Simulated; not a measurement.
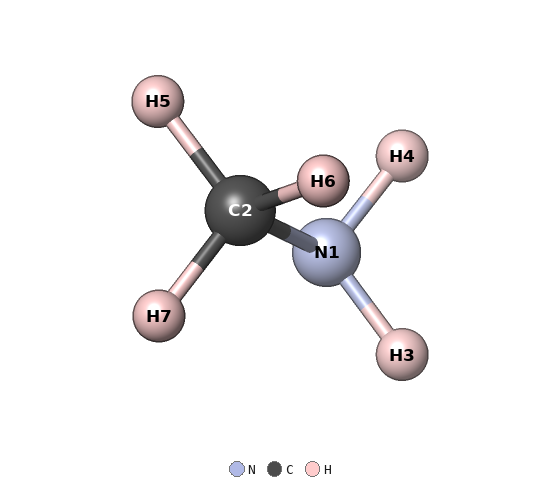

The atoms are numbered. Computed geometry: PBE0-D4/def2-TZVP optimisation.

Which atoms are bonded, and how long are the bonds?

```
 bond  length (Å)
N1–C2       1.453
N1–H3       1.012
N1–H4       1.012
C2–H5       1.092
C2–H6       1.100
C2–H7       1.092
```

The PBE0-D4/def2-TZVP relaxation behind this (7 atoms in its input) took 2.5 s (wall time) on 4 threads of Arm Neoverse V2. The host was shared, so the time is rough. The program was a development build.
